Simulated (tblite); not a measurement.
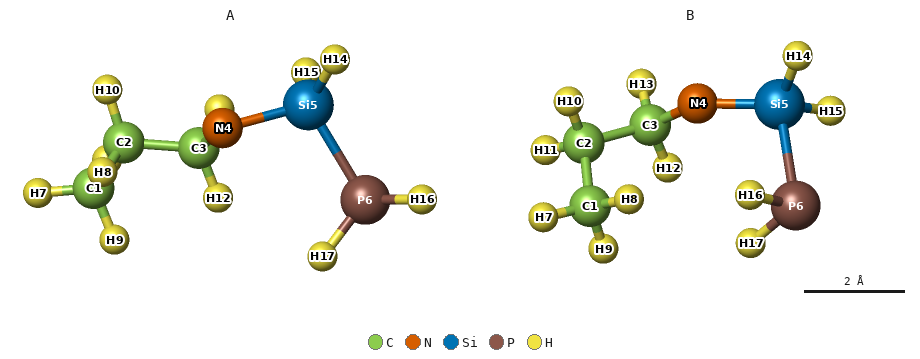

Two geometries of C₃H₁₁NPSi (multiplicity 2), drawn at one scale. One is the start of a relaxation, the other its converged end. Style: ball-and-stick. Shown at a tilt.

Computed with GFN2-xTB geometry optimisation, gas phase in tblite. 

Question: Which geometry has the lower energy?

Answer: Structure B is the relaxed one. The largest move after the best rigid fit is that of H16, 2.81 Å. By element the largest moves are H 2.81 Å, P 1.02 Å, N 1.00 Å, C 0.82 Å, Si 0.40 Å. Among the contacts that change: N4–Si5 1.805 → 1.649 Å, Si5–P6 2.216 → 2.327 Å, P6–H17 1.448 → 1.383 Å, P6–H16 1.441 → 1.382 Å. Bond angles that change, for instance: C3–N4–Si5 103.1° → 137.1°, N4–Si5–H15 103.9° → 128.4°, H16–P6–H17 110.7° → 92.6°. Among other motions, groups turn about C3–N4 by about 50°. The energy falls by 37.0 kcal/mol in 238 geometry steps. The run took 2.7 s on 1 thread of Arm Neoverse N1, with other jobs on the host.
